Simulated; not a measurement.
# Zr2CCl2 MXene monolayer in a perpendicular field

What dipole does a perpendicular field induce in the Zr2CCl2 MXene monolayer? A positive field points along +c.

Main program and level: unnamed code; plane-wave DFT, PBE-D3(BJ), built-in PAW (set soft_1); PAW set soft_1.

**1. The starting structure**

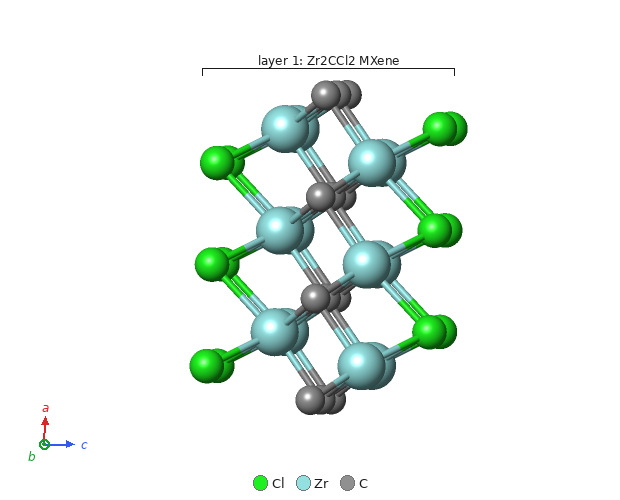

The starting structure, seen from the side, with the c axis across the page (chlorine green, zirconium light teal, carbon grey). 3×2×1 cells are drawn. Some periodic images of atoms are drawn too.

The cell holds 5 atoms: 2 Cl, 2 Zr and 1 C. Cell: a = 3.289 Å, b = 3.289 Å, c = 43.233 Å, α = 90.0°, β = 90.0°, γ = 120.0°. Vacuum lies along c.

**2. Relaxing the slab**

The starting cell is a guess, so the in-plane lattice and the atoms are relaxed first, with the slab cut off from its images along the normal.

input.yaml reads:

```yaml
crystal:
  lattice:
    - [3.289, 0.0, 0.0]
    - [-1.6445, 2.848357553, 0.0]
    - [0.0, 0.0, 43.2328385146]
  atoms:
    - { symbol: Cl, position: [0.3333333333, 0.6666666667, 0.4290719887] }
    - { symbol: Zr, position: [0.6666666667, 0.3333333333, 0.4699822677] }
    - { symbol: C, position: [0.0, 0.0, 0.5] }
    - { symbol: Zr, position: [0.3333333333, 0.6666666667, 0.5300177323] }
    - { symbol: Cl, position: [0.6666666667, 0.3333333333, 0.5709280113] }
  periodic: [true, true, false]
kpoints:
  mp_grid: { grid: [12, 12, 1] }
hamiltonian:
  xc: pbe
  dispersion: d3bj
  pseudopotentials: { kind: paw, paw: { folder: soft_1 } }
scf:
  occupations: { method: fermi_dirac, width: 0.05 }
  convergence: { dr2_threshold: 1.0e-09 }
relax:
  f_tol: 0.004
  max_steps: 90
  cell: {}
output:
  write_potential: true
  write_density: true
  volumetric_format: npy
```

Run with:

```sh
$ dft run input.yaml --threads 2 --pin off --max-ram 3072MiB --backend cpu --events-out ev --progress --plain --runs-dir out
```

Numbers of over 12 decimals in the logs are rounded to 6 here.

What it wrote:

```text
Warning: relax.cell: scf.convergence.dr2_threshold = 1e-9 eV is looser than the 1.92109318284e-10 eV advised for a relaxation that steers and ends on the stress (1e-10 eV for each atom of the cell: 5, times the square of relax.cell.stress_2d_tol = 0.05 N/m over 16.1 Å (the atoms' height at the walk's start and 5 Å past either face), 3.099e-2 GPa, over a crystal's default 0.05). What an SCF threshold leaves in a stress goes as its square root, and in the free energy as the threshold itself, and one threshold admits the most on a small cell: [figures from the program's tests cut] Set scf.convergence.dr2_threshold to 1.92109318284e-10 eV or tighter. [rest of the remark cut]
Engine: dft, aarch64-unknown-linux-gnu
Pseudopotentials: kind: paw
Pseudopotential: Cl, paw, valence charge 7, recommended cutoff 420 eV (normal), soft_1/Cl.paw
Pseudopotential: Zr, paw, valence charge 12, recommended cutoff 420 eV (normal), soft_1/Zr.paw
Pseudopotential: C, paw, valence charge 4, recommended cutoff 420 eV (normal), soft_1/C.paw
Functional definition: PBE
  parameter kappa = 0.804
  parameter beta = 0.066725
  exchange = pbe_x(kappa = kappa, mu = beta*pi^2/3)
  correlation = pbe_c(beta = beta)
Crystal: 5 atoms, lattice volume = 405.016 Å³
Basis set: ecut = 420 eV, 8101 PW (Γ), exchange–correlation on 48×48×600 points (8 copies of the dense FFT grid, shifted against one another)
Bands: 26, of which v1, the nominal top of the filled ones, is band 21 counted from 1 (20 counted from 0)
Symmetry: 12 space group operations
Space group: P-3m1 (ITA 164), of the structure as read, at distance tolerance 7.4e-5 Å
k-points: 19 of 144
Non-local potential: Cl, projectors of the file, l = 0: 2, l = 1: 2, l = 2: 1
Non-local potential: Zr, projectors of the file, l = 0: 3, l = 1: 2, l = 2: 2, l = 3: 1
Non-local potential: C, projectors of the file, l = 0: 2, l = 1: 2, l = 2: 1
PAW form: soft (Blöchl's): semilocal exchange-correlation on the pseudo side does not see the compensation charge
PAW one-centre angular grid: Cl, 110 points (default); XC on 64 Gauss nodes
PAW one-centre angular grid: Zr, 590 points (default); XC on 64 Gauss nodes
PAW one-centre angular grid: C, 110 points (default); XC on 64 Gauss nodes
Initial density: superposition of atomic densities (neutral atoms: chi_scale 0, normalization atom)
Initial wavefunctions: pseudopotential atomic-orbital guess
Functional: x = pbe(κ = 0.804, μ = 0.219515), c = pbe(β = 0.066725)
SCF iter   1: F=—  HF=-10790.913679 eV  |F-HF|=—  |Δ(HF+E_count)|=         —  Δρ=4.26e-2  dr2=2.25e1  ethr=3.10e-3  ⟨swp⟩=13.2  Hψ=3904  notcnv=0
preconditioner: auto → LDOS  [metal: Δε(μ)=0.028 eV  Ē_g=9.185 eV  σ=0.050 eV  W_gap=0.14  n_scr=24 (ndim 8)  ℏωp=9.4 eV  f_vac=0.771  D(μ)=1.12/eV (n_scr^D=8)  β→1.0]
SCF iter   2: F=—  HF=-10795.383871 eV  |F-HF|=—  |Δ(HF+E_count)|=    4.47e0  Δρ=7.11e-2  dr2=4.69e1  ethr=3.10e-3  ⟨swp⟩=9.5  Hψ=2078  notcnv=0  defer=23
SCF iter   3: F=—  HF=-10787.366539 eV  |F-HF|=—  |Δ(HF+E_count)|=    8.02e0  Δρ=2.82e-2  dr2=5.05e0  ethr=3.10e-3  ⟨swp⟩=7.2  Hψ=1677  notcnv=0  defer=7
SCF iter   4: F=—  HF=-10786.708021 eV  |F-HF|=—  |Δ(HF+E_count)|=   6.59e-1  Δρ=1.48e-2  dr2=8.92e-1  ethr=3.10e-3  ⟨swp⟩=3.8  Hψ=1186  notcnv=0  defer=9
SCF iter   5: F=—  HF=-10786.418178 eV  |F-HF|=—  |Δ(HF+E_count)|=   2.90e-1  Δρ=4.96e-3  dr2=1.15e-1  ethr=2.12e-3  ⟨swp⟩=3.6  Hψ=1099  notcnv=0  defer=5
SCF iter   6: F=—  HF=-10786.383674 eV  |F-HF|=—  |Δ(HF+E_count)|=   3.45e-2  Δρ=6.27e-4  dr2=1.74e-3  ethr=2.74e-4  ⟨swp⟩=5.2  Hψ=1350  notcnv=0  defer=4
SCF iter   7: F=—  HF=-10786.383962 eV  |F-HF|=—  |Δ(HF+E_count)|=   2.88e-4  Δρ=3.19e-4  dr2=8.09e-4  ethr=4.14e-6  ⟨swp⟩=4.0  Hψ=1401  notcnv=0  defer=5
SCF iter   8: F=—  HF=-10786.383809 eV  |F-HF|=—  |Δ(HF+E_count)|=   1.53e-4  Δρ=1.12e-4  dr2=9.08e-5  ethr=1.93e-6  ⟨swp⟩=2.8  Hψ=809  notcnv=0  defer=4
SCF iter   9: F=—  HF=-10786.383799 eV  |F-HF|=—  |Δ(HF+E_count)|=   1.04e-5  Δρ=2.90e-5  dr2=2.54e-6  ethr=2.16e-7  ⟨swp⟩=3.4  Hψ=1140  notcnv=0  defer=4
SCF iter  10: F=—  HF=-10786.383607 eV  |F-HF|=—  |Δ(HF+E_count)|=   1.92e-4  Δρ=5.04e-6  dr2=1.55e-7  ethr=6.06e-9  ⟨swp⟩=3.6  Hψ=1155  notcnv=0  defer=4
SCF iter  11: F=—  HF=-10786.383607 eV  |F-HF|=—  |Δ(HF+E_count)|=   7.73e-8  Δρ=8.10e-7  dr2=2.67e-9  ethr=3.68e-10  ⟨swp⟩=4.0  Hψ=1227  notcnv=0  defer=4
SCF iter  12: F=-10786.383607 eV  HF=-10786.383607 eV  |F-HF|=3.33e-9  |Δ(HF+E_count)|=   1.77e-8  Δρ=2.66e-7  dr2=3.44e-10  ethr=2.38e-12  ⟨swp⟩=14.3  Hψ=4696  notcnv=0
SCF 1 converged in 12 iterations: F = -10786.383607 eV  dr2 = 3.44e-10
  greatest PAW one-centre occupation: 0.997 electrons in one spin orbital (limit 2), on the Zr atom at site 3 (counted from 0), in its partial waves of l = 0
relax step   1: F+E_penalty+E_count = -10786.38360678 eV  Δ(F+E_penalty+E_count) = +0.000e0 eV  max|allowed force component| = 1.581e0 eV/Å  Δτ_max = 0.0000 Å  P = +6.810 N/m  Ω = 405.016 Å³  fix = [c, alpha, beta]  reactions: c +0.000 N/m  (12 SCF iters, accepted)
Crystal: 5 atoms, lattice volume = 438.232 Å³
Basis set: ecut = 420 eV, 8569 PW (Γ), exchange–correlation on 48×48×600 points (8 copies of the dense FFT grid, shifted against one another)
Initial density: handed on by an earlier stage of this run
Initial wavefunctions: those handed on with the density
iter 1 solved again at ethr=4.02e-4 eV; its pass at ethr=3.10e-3 eV (dr2=1.69e-1 eV) is discarded
SCF iter   1: F=—  HF=-10786.477935 eV  |F-HF|=—  |Δ(HF+E_count)|=         —  Δρ=6.02e-3  dr2=1.72e-1  ethr=4.02e-4  ⟨swp⟩=2.7  Hψ=4813  notcnv=0
preconditioner: auto → LDOS  [insulator: Δε(μ)=0.144 eV  Ē_g=9.005 eV  σ=0.050 eV  W_gap=0.62  n_scr=24 (ndim 8)  ℏωp=9.0 eV  f_vac=0.786  D(μ)=0.51/eV (n_scr^D=6)  ε∞_Penn≈2.0  β→1.0]
SCF iter   2: F=—  HF=-10786.553133 eV  |F-HF|=—  |Δ(HF+E_count)|=   7.52e-2  Δρ=5.80e-3  dr2=4.44e-1  ethr=4.02e-4  ⟨swp⟩=5.9  Hψ=1442  notcnv=0  recentre
SCF iter   3: F=—  HF=-10786.448512 eV  |F-HF|=—  |Δ(HF+E_count)|=   1.05e-1  Δρ=2.07e-3  dr2=2.70e-2  ethr=4.02e-4  ⟨swp⟩=4.4  Hψ=1368  notcnv=0  defer=5
SCF iter   4: F=—  HF=-10786.444232 eV  |F-HF|=—  |Δ(HF+E_count)|=   4.28e-3  Δρ=3.31e-4  dr2=5.52e-4  ethr=6.43e-5  ⟨swp⟩=3.2  Hψ=960  notcnv=0  defer=5
SCF iter   5: F=—  HF=-10786.444237 eV  |F-HF|=—  |Δ(HF+E_count)|=   4.66e-6  Δρ=1.39e-4  dr2=7.00e-5  ethr=1.31e-6  ⟨swp⟩=3.8  Hψ=1202  notcnv=0  defer=5
SCF iter   6: F=—  HF=-10786.444244 eV  |F-HF|=—  |Δ(HF+E_count)|=   6.91e-6  Δρ=8.69e-5  dr2=7.22e-5  ethr=1.67e-7  ⟨swp⟩=4.1  Hψ=1322  notcnv=0  defer=5
[...]
SCF iter   1: F=—  HF=-10786.650905 eV  |F-HF|=—  |Δ(HF+E_count)|=         —  Δρ=3.93e-3  dr2=5.81e-2  ethr=1.34e-4  ⟨swp⟩=3.7  Hψ=4635  notcnv=0
preconditioner: auto → LDOS  [metal: Δε(μ)=0.133 eV  Ē_g=8.982 eV  σ=0.050 eV  W_gap=0.46  n_scr=24 (ndim 8)  ℏωp=9.2 eV  f_vac=0.778  D(μ)=1.20/eV (n_scr^D=8)  β→1.0]
SCF iter   2: F=—  HF=-10786.658087 eV  |F-HF|=—  |Δ(HF+E_count)|=   7.18e-3  Δρ=3.31e-3  dr2=7.50e-2  ethr=1.34e-4  ⟨swp⟩=4.6  Hψ=1276  notcnv=0
SCF iter   3: F=—  HF=-10786.641372 eV  |F-HF|=—  |Δ(HF+E_count)|=   1.67e-2  Δρ=7.60e-4  dr2=3.17e-3  ethr=1.34e-4  ⟨swp⟩=3.3  Hψ=1185  notcnv=0  defer=5
SCF iter   4: F=—  HF=-10786.641145 eV  |F-HF|=—  |Δ(HF+E_count)|=   2.27e-4  Δρ=1.88e-4  dr2=1.69e-4  ethr=7.56e-6  ⟨swp⟩=3.1  Hψ=1007  notcnv=0  defer=5
SCF iter   5: F=—  HF=-10786.641118 eV  |F-HF|=—  |Δ(HF+E_count)|=   2.68e-5  Δρ=5.41e-5  dr2=1.35e-5  ethr=4.01e-7  ⟨swp⟩=3.5  Hψ=1146  notcnv=0  defer=5
SCF iter   6: F=—  HF=-10786.641162 eV  |F-HF|=—  |Δ(HF+E_count)|=   4.37e-5  Δρ=1.81e-5  dr2=2.06e-6  ethr=3.22e-8  ⟨swp⟩=3.5  Hψ=1152  notcnv=0  defer=5
SCF iter   7: F=—  HF=-10786.640974 eV  |F-HF|=—  |Δ(HF+E_count)|=   1.88e-4  Δρ=7.43e-6  dr2=1.58e-7  ethr=4.90e-9  ⟨swp⟩=3.4  Hψ=1060  notcnv=0  defer=5
SCF iter   8: F=—  HF=-10786.640974 eV  |F-HF|=—  |Δ(HF+E_count)|=   2.65e-7  Δρ=1.43e-6  dr2=5.86e-9  ethr=3.77e-10  ⟨swp⟩=3.5  Hψ=1088  notcnv=0  defer=5
SCF iter   9: F=-10786.640974 eV  HF=-10786.640974 eV  |F-HF|=5.72e-9  |Δ(HF+E_count)|=   2.50e-8  Δρ=3.05e-7  dr2=4.19e-10  ethr=2.38e-12  ⟨swp⟩=13.6  Hψ=4662  notcnv=0
SCF 3 converged in 9 iterations: F = -10786.640974 eV  dr2 = 4.19e-10
relax step   3: F+E_penalty+E_count = -10786.64097401 eV  Δ(F+E_penalty+E_count) = -1.969e-1 eV  max|allowed force component| = 1.795e-1 eV/Å  Δτ_max = 0.1096 Å  P = +1.540 N/m  Ω = 427.835 Å³  energy of the carried Pulay correction = -1.190e-3 eV  fix = [c, alpha, beta]  reactions: c +0.000 N/m  (9 SCF iters, accepted)
[...]
relax step   4: F+E_penalty+E_count = -10786.65236199 eV  Δ(F+E_penalty+E_count) = -1.139e-2 eV  max|allowed force component| = 3.567e-2 eV/Å  Δτ_max = 0.0312 Å  P = +0.675 N/m  Ω = 433.092 Å³  energy of the carried Pulay correction = -1.455e-3 eV  fix = [c, alpha, beta]  reactions: c +0.000 N/m  (8 SCF iters, accepted)
[...]
relax step   5: F+E_penalty+E_count = -10786.65333466 eV  Δ(F+E_penalty+E_count) = -9.727e-4 eV  max|allowed force component| = 2.954e-2 eV/Å  Δτ_max = 0.0029 Å  P = +0.131 N/m  Ω = 435.075 Å³  energy of the carried Pulay correction = -1.554e-3 eV  fix = [c, alpha, beta]  reactions: c +0.000 N/m  (8 SCF iters, accepted)
[...]
relax step   6: F+E_penalty+E_count = -10786.65337873 eV  Δ(F+E_penalty+E_count) = -4.407e-5 eV  max|allowed force component| = 1.196e-3 eV/Å  Δτ_max = 0.0010 Å  P = +0.001 N/m  Ω = 435.411 Å³  energy of the carried Pulay correction = -1.571e-3 eV  fix = [c, alpha, beta]  reactions: c +0.000 N/m  (7 SCF iters, accepted)
Initial wavefunctions: pseudopotential atomic-orbital guess (no wavefunctions were taken with the density)
iter 1 solved again at ethr=2.38e-7 eV; its pass at ethr=3.10e-3 eV (dr2=9.99e-5 eV) is discarded
SCF iter   1: F=—  HF=-10786.655729 eV  |F-HF|=—  |Δ(HF+E_count)|=         —  Δρ=5.95e-5  dr2=2.13e-6  ethr=2.38e-7  ⟨swp⟩=6.4  Hψ=6287  notcnv=0
preconditioner: auto → LDOS  [insulator: Δε(μ)=0.189 eV  Ē_g=8.973 eV  σ=0.050 eV  W_gap=0.60  n_scr=24 (ndim 8)  ℏωp=9.1 eV  f_vac=0.780  D(μ)=1.00/eV (n_scr^D=8)  ε∞_Penn≈2.0  β→1.0]
SCF iter   2: F=—  HF=-10786.655709 eV  |F-HF|=—  |Δ(HF+E_count)|=   2.07e-5  Δρ=2.21e-5  dr2=3.10e-6  ethr=5.08e-9  ⟨swp⟩=3.5  Hψ=1255  notcnv=0
SCF iter   3: F=—  HF=-10786.655708 eV  |F-HF|=—  |Δ(HF+E_count)|=   4.32e-7  Δρ=1.23e-5  dr2=1.14e-6  ethr=5.08e-9  ⟨swp⟩=2.6  Hψ=773  notcnv=0
SCF iter   4: F=—  HF=-10786.655708 eV  |F-HF|=—  |Δ(HF+E_count)|=   1.29e-7  Δρ=4.37e-6  dr2=1.33e-7  ethr=2.70e-9  ⟨swp⟩=2.9  Hψ=874  notcnv=0
SCF iter   5: F=—  HF=-10786.655708 eV  |F-HF|=—  |Δ(HF+E_count)|=   1.18e-8  Δρ=9.80e-7  dr2=6.79e-9  ethr=3.16e-10  ⟨swp⟩=3.0  Hψ=875  notcnv=0
SCF iter   6: F=-10786.655708 eV  HF=-10786.655708 eV  |F-HF|=1.54e-9  |Δ(HF+E_count)|=   2.38e-9  Δρ=1.65e-7  dr2=1.46e-10  ethr=2.38e-12  ⟨swp⟩=14.9  Hψ=5325  notcnv=0
SCF 7 converged in 6 iterations: F = -10786.655708 eV  dr2 = 1.46e-10
relax step   7: F+E_penalty+E_count = -10786.65570805 eV  Δ(F+E_penalty+E_count) = -2.329e-3 eV  max|allowed force component| = 1.408e-3 eV/Å  Δτ_max = 0.0000 Å  P = +0.036 N/m  Ω = 435.411 Å³  fix = [c, alpha, beta]  reactions: c +0.000 N/m  stress off target by 3.61e-2 N/m on what of the cell is left free  SCF on the basis re-selected at this cell (its energy is not comparable with the rows above)  (6 SCF iters)
basis re-selected at this cell: Δ(F+E_penalty+E_count) = -2.329e-3 eV, ΔP = +0.036 N/m vs the last step (what re-selecting the basis moved, of the pressure what is left beyond the Pulay correction that the steps carried, after the strain that the cell walked since its last selection, with what the two solves' SCF thresholds leave and, on support functions, any second-order correction that the steps lacked; it is no m [...]
SCF converged after 6 iterations
Free energy (F): -10786.655708 eV
Harris-Foulkes:  -10786.655708 eV  (|F-HF|=1.54e-9)
Internal energy: -10786.646710 eV  (E = F + TS)
E sigma→0 (E₀):  -10786.651209 eV
Entropy (-TS):   -0.008998 eV (-1.800 meV/atom)
Fermi energy:    -4.296313 eV
--- Per-component energies (eV) ---
  E_band       = -880.284617
  E_kinetic    = 1028.847664
  E_local      = -136262.729757  (includes V_loc(G=0)·N_el)
  E_nonlocal   = 233.705593
  E_hartree    = 67491.608518
  E_xc         = -575.217596
  E_vxc        = -661.818384  (∫ρ·V_xc dr)
  E_paw        = -7345.488263  (= ΣΔE_a)
  E_vpaw       = -201.508103  (= ΣTr[D̂ρ^β])
  E_aug_tail   = 0.000180  (compensation charges beyond the density's cutoff)
  E_ewald      = 64644.061749
  E_disp       = -1.434798  (pairwise vdW)
  E_smearing   = -0.008998  (= −TS)
  E_closure    = 0.000000  (closes the sum)
  Σ components = -10786.655708   (vs F -10786.655708, Δ=0.00e0)
--- Forces (eV/Å), atoms counted from 1 ---
  atom   1  Cl     0.00000000    -0.00000000    -0.00013911
  atom   2  Zr     0.00000000     0.00000000     0.00140800
  atom   3  C      0.00000000    -0.00000000     0.00000000
  atom   4  Zr    -0.00000000    -0.00000000    -0.00140800
  atom   5  Cl     0.00000000     0.00000000     0.00013911
  max |Σ_I F_I| component: 9.25e-18 eV/Å
--- 2D stress c σ (N/m, compression-positive) ---
        0.036116       0.000000       0.000000
        0.000000       0.036116      -0.000000
        0.000000      -0.000000       0.000000
  P = ½ c Tr σ = 0.0361 N/m
--- Band table (eV; the first three rows and the last of 19) ---
  k-point 0: bands = [... 17 lower, -7.9476, -6.9593, -6.9593, -4.2578, -4.2578, -3.7824, -2.0640, -2.0640, ... 1 higher]
  k-point 1: bands = [... 17 lower, -7.8639, -7.2293, -7.0336, -4.4588, -4.1084, -3.7192, -2.2996, -2.0462, ... 1 higher]
  k-point 2: bands = [... 17 lower, -7.8096, -7.6163, -7.1608, -4.9699, -3.7048, -3.5296, -2.4511, -1.9478, ... 1 higher]
  k-point 18: bands = [... 17 lower, -7.9691, -7.9691, -7.2555, -3.7350, -3.3149, -3.3149, -1.6460, -1.1683, ... 1 higher]
  the weakly bound empty levels are not read free of the cell's end (no_gap_told)
--- Relaxed structure (6 steps of the walk, 6 accepted, 1 SCFs on fresh bases) ---
  F+E_penalty+E_count = -10786.65570805 eV   max|allowed force component| = 1.408e-3 eV/Å   (the final SCF, on the basis selected at the relaxed cell)
  cell:  # Å, volume = 435.4111 Å³
    - [3.410182, 0, 0]
    - [-1.705091, 2.953304, 0]
    - [0, 0, 43.2328385146]
  atoms:
    - { symbol: Cl, position: [0.333333, 0.666667, 0.430893] }
    - { symbol: Zr, position: [0.666667, 0.333333, 0.472320] }
    - { symbol: C, position: [0, 0, 0.5] }
    - { symbol: Zr, position: [0.333333, 0.666667, 0.527680] }
    - { symbol: Cl, position: [0.666667, 0.333333, 0.569107] }
```

It took 43 s on 2 threads of Arm Neoverse V2, shared host; peak memory 0.7 GiB.

The steps of the relaxation:

| step | energy less that of the first step (eV) | largest force component (eV/Å) | volume (Å³) |
| --- | --- | --- | --- |
| 1 | 0.0000 | 1.5810 | 405.02 |
| 2 | -0.0604 | 2.5829 | 438.23 |
| 3 | -0.2574 | 0.1795 | 427.83 |
| 4 | -0.2688 | 0.0357 | 433.09 |
| 5 | -0.2697 | 0.0295 | 435.07 |
| 6 | -0.2698 | 0.0012 | 435.41 |
| 7* | -0.2721 | 0.0014 | 435.41 |

Relaxation steps marked * repeat the geometry before them on a plane-wave basis chosen anew for their cell, so energy and pressure can jump there.

Forces are held to the 12 operations that the run works with; a distortion that breaks them can't arise in this run.

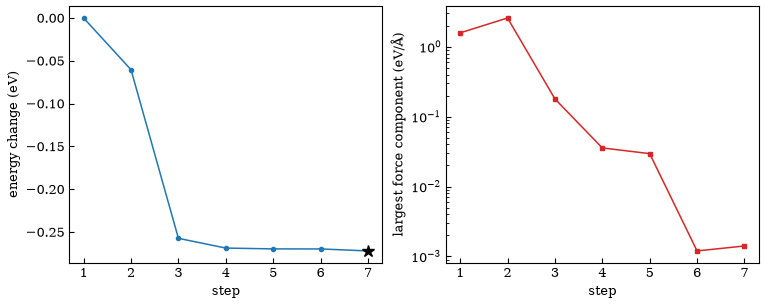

Energy and largest force along the relaxation. Stars mark steps on a basis chosen anew.

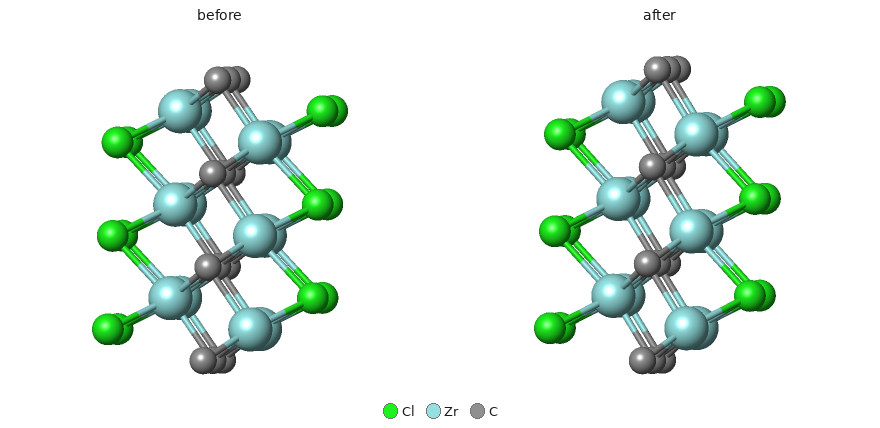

Before and after, at one scale.

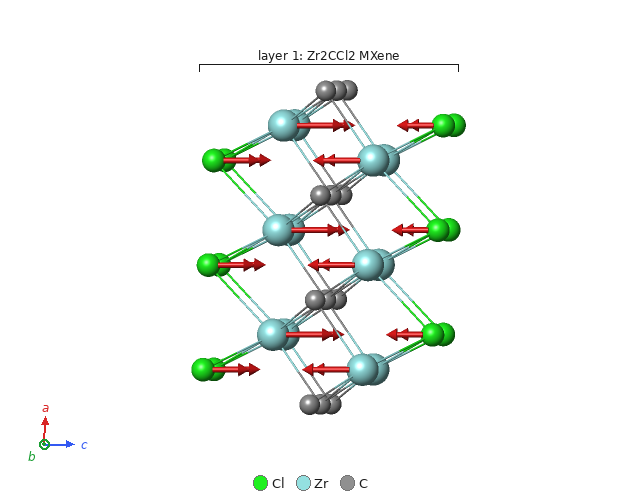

Displacements in the relaxation, exaggerated, measured against the changing cell; the longest in the cell stands for 0.10 Å. 3×2×1 cells are drawn. Some periodic images of atoms are drawn too.

| cell as run | before | after | change |
| --- | --- | --- | --- |
| a (Å) | 3.289 | 3.410 | +3.7 % |
| b (Å) | 3.289 | 3.410 | +3.7 % |

The atoms that moved most (Å, along periodic axes as changes of fractional coordinates times the final cell, across vacuum about the mean position):

| atom | dx | dy | dz | length |
| --- | --- | --- | --- | --- |
| Zr4 | 0.000 | 0.000 | -0.101 | 0.101 |
| Zr2 | 0.000 | 0.000 | 0.101 | 0.101 |
| Cl5 | 0.000 | 0.000 | -0.079 | 0.079 |
| Cl1 | 0.000 | 0.000 | 0.079 | 0.079 |

Final coordinates:

```xyz
5
Lattice="3.4102 0.0000 0.0000 -1.7051 2.9533 0.0000 0.0000 0.0000 43.2328" Properties=species:S:1:pos:R:3
Cl    0.0000    1.9689   18.6287
Zr    1.7051    0.9844   20.4198
C     0.0000    0.0000   21.6164
Zr    0.0000    1.9689   22.8131
Cl    1.7051    0.9844   24.6041
```

Numbers from this step:

```
energy at zero smearing : -10786.6512 eV
```

The lattice constant a goes from 3.289 to 3.410 Å.

[end of part 1 of 2]

[Logs are printed without paths, hosts, clocks, repeated set-up lines and the standing remarks that a program may print on its own settings, such as how far it seeks lower states.]

[Hosts, paths, dates, database ids (printed as entryN), source tags and the programs' standing remarks are cut or masked in the printed files.]

[Maps of the electrostatic potential energy from the program leave out the sawtooth potential of an applied field or a dipole correction, so their vacuum need not be flat; planar profiles and work functions include it.]
